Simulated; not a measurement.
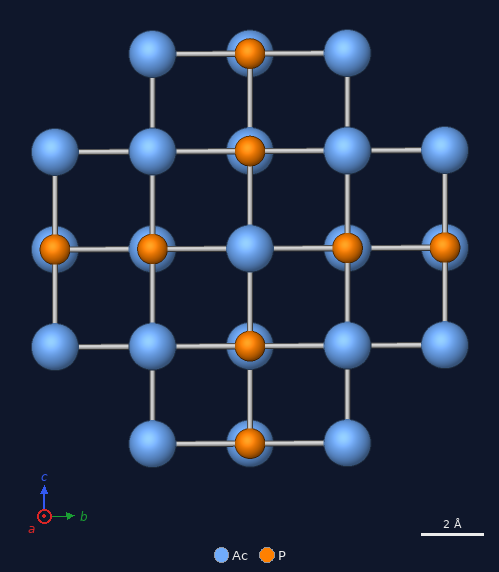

Starting structure of a crystal of AcP (built on the CuPt type) (coarse preliminary run). Style: ball-and-stick. Shown: the conventional cell (4 times the calculation's cell), along the a axis. Lengths and directions refer to the drawn axes.

Case: volume 31.252 Å^3/atom.

Method: DFT PBE, scalar-relativistic, plane waves, PAW.

Input
```yaml
crystal:
  lattice:
    - [2.2216349013, 1.2826615083, 3.6556993399]
    - [-2.2216349013, 1.2826615083, 3.6556993399]
    - [0.0, -2.5653230166, 3.6556993398]
  atoms:
    - { symbol: Ac, position: [0.5, 0.5, 0.5] }
    - { symbol: P, position: [0.0, 0.0, 0.0] }
basis:
  ecutwfc: 600
  ecutrho_ratio: 5
kpoints:
  mp_grid: { grid: [8, 8, 8] }
hamiltonian:
  xc: pbe
scf:
  occupations: { method: gaussian, width: 0.05 }
output:
  forces: true
  stress: true
  eigenvalues: true
relax:
  f_tol: 0.01
  max_steps: 40
  cell: { stress_tol: 0.1, fix: [volume] }
```

What does the optimiser find from here?

After 2 accepted moves (3 points after the start) the energy has fallen by 0.2 meV per atom. All forces vanish by symmetry, so only the cell relaxes. The pressure goes from −0.12 to −0.11 GPa. At 1 point the geometry stayed and the basis and grid were re-selected for the new cell (energy shift of less than 0.05 meV per atom at most each time). No atom moves by more than 0.005 Å relative to the cell. The drawn cell changes at constant volume: a = b = c unchanged at 6.300 Å, α 89.7° → 90.0°, β 89.7° → 90.0°, γ 89.7° → 90.0°. The space group (tolerance 0.01 Å) goes from R-3m (No. 166) to Fm-3m (No. 225). The run took roughly 70 core-seconds on a shared host.

The structure at the end:

```xyz
2
Lattice="2.2273 1.2859 3.6371 -2.2273 1.2859 3.6371 0.0000 -2.5719 3.6371" Properties=species:S:1:pos:R:3 pbc="T T T"
Ac    0.0000    0.0000    5.4557
P     0.0000   -2.5719    3.6371
```
